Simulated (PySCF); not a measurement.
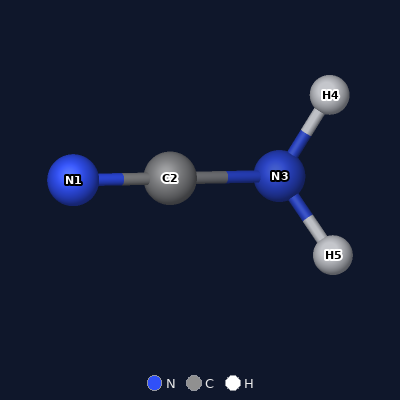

Structure of CH₂N₂, SMILES N#CN.

GIAO shifts, WP04/pcSseg-2 (IEF-PCM chloroform) with PySCF, at a PBE0-D3(BJ)/def2-TZVP geometry (no frequency check), against TMS for ¹H and TMS for ¹³C computed at the same level. fully decoupled, line heights follow the number of nuclei, widths are arbitrary (no quadrupolar broadening); values of one conformer, averaged over methyl-type rotors and exact or near symmetry. Protons on N, O or S are those of the isolated molecule, without hydrogen bonds to neighbours or exchange.

Which ¹H signals does it give?

1 signal.


```tsv
δ (ppm)	nuclei	atoms
3.50	2	H4, H5
```

How many ¹³C lines appear, and where?

1 signal.


| δ (ppm) | nuclei | atoms |
| --- | --- | --- |
| 121.4 | 1 | C2 |

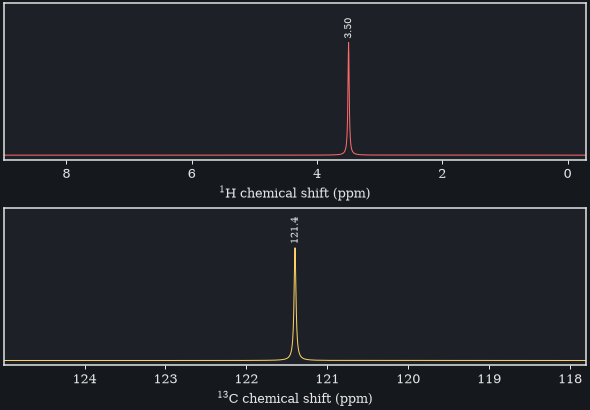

Run time: the WP04/pcSseg-2 NMR shielding run behind this (5 atoms in its input) took 6.2 s (wall time) on one thread of Arm Neoverse N1, with a peak memory of 0.46 GiB. The host was shared, so the time is rough.
